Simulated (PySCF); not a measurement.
CH8NPSi2 (SMILES [SiH3]N[C]P[SiH3])

| atom | x (Å) | y (Å) | z (Å) |
| --- | --- | --- | --- |
| C | 0.1356 | -0.9283 | -1.6248 |
| N | 1.1956 | -1.1310 | -0.8572 |
| Si | 1.8366 | -0.1799 | 0.5257 |
| P | -0.8766 | 0.5283 | -1.4047 |
| Si | -1.7208 | 0.7785 | 0.6915 |
| H | 1.7649 | -1.9284 | -1.1477 |
| H | 0.9958 | -0.4017 | 1.7353 |
| H | 1.7999 | 1.2567 | 0.1347 |
| H | 3.2275 | -0.6590 | 0.7663 |
| H | -2.0759 | 0.0451 | -1.9907 |
| H | -1.8877 | -0.5153 | 1.4228 |
| H | -0.8442 | 1.6728 | 1.5068 |
| H | -3.0618 | 1.4174 | 0.5226 |

Geometry: PBE0-D3(BJ)/def2-SVP.

Level of theory: PBE0/pcSseg-1, SCF density, gas phase, non-relativistic in PySCF 2.14.0.

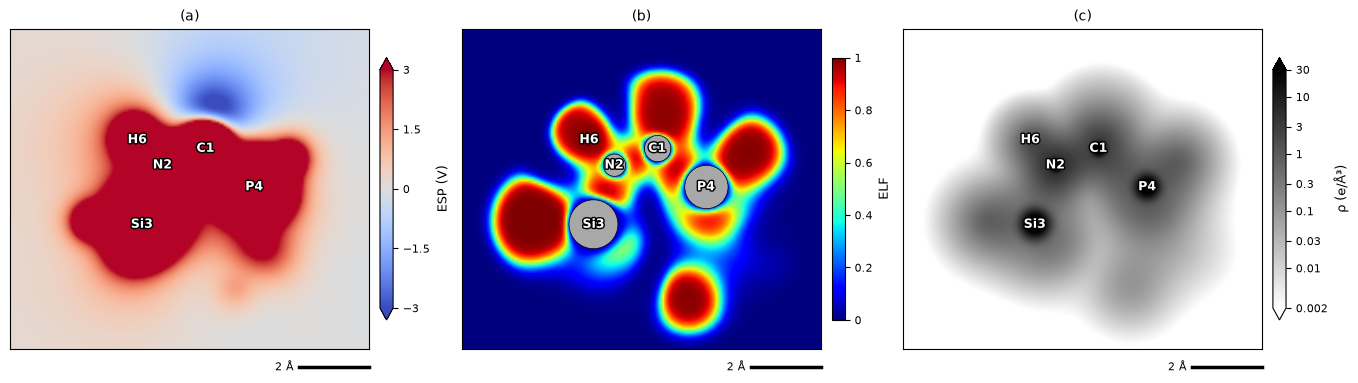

Figure 1. (a) molecular electrostatic potential; (b) ELF; (c) electron density on the plane of atoms C1, N2 and H6. Grey discs cover the atomic cores in the ELF map.

> Interpret the plot.

The plane passes through C, N, Si, P and H nuclei.
C–N (1.32 Å): ρ at the midpoint is about 2.4 e/Å³; the ELF peaks at about 0.90 between the atoms (a covalent bond).
C–P (1.79 Å): ρ at the midpoint is about 1.2 e/Å³; the ELF peaks at about 0.95 between the atoms: a covalent bond.
Si–N (1.80 Å): the density is about 0.97 e/Å³ at the midpoint; the ELF peaks at about 0.95 between the atoms (a shared but strongly polarised pair).
N–H (1.02 Å): ρ at the midpoint is about 2.8 e/Å³; the ELF climbs to about 1 towards the hydrogen, as it does in any bond to H (an ordinary covalent bond to hydrogen).
The ELF also peaks beside C1, away from the bonds: lone-pair regions.
In this plane, outside the dense part of the molecule, the potential is most negative (−3.2 V) near C1.

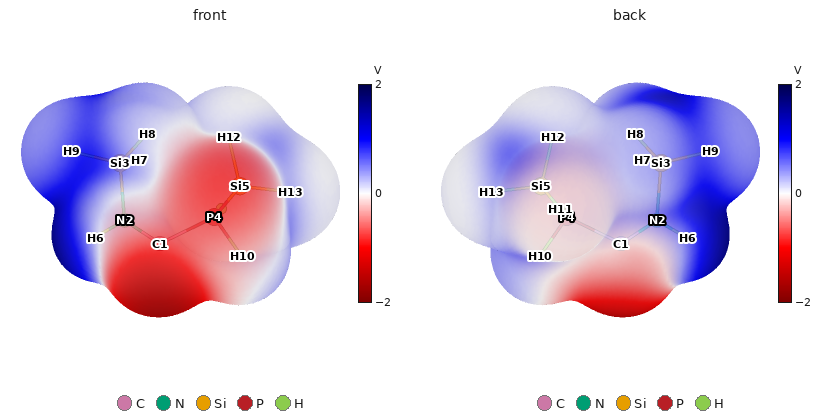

Figure 2. The electrostatic potential painted on the density surface at 0.001 e/bohr³, seen from the front and from behind; the colour scale runs from red (negative) to blue (positive).

> Describe the electrostatic potential map.

The most negative region (about −1.7 V) lies over C1, the most positive (about +1.6 V) over H6.

> What dipole moment does the calculation give?

Its dipole moment is 2.79 D.

Run time: the PBE0/pcSseg-1 NMR shielding run behind this (13 atoms in its input) needed 34 s of wall time on one thread of Arm Neoverse N1, with a peak memory of 0.74 GiB. The host was shared, so the time is rough.
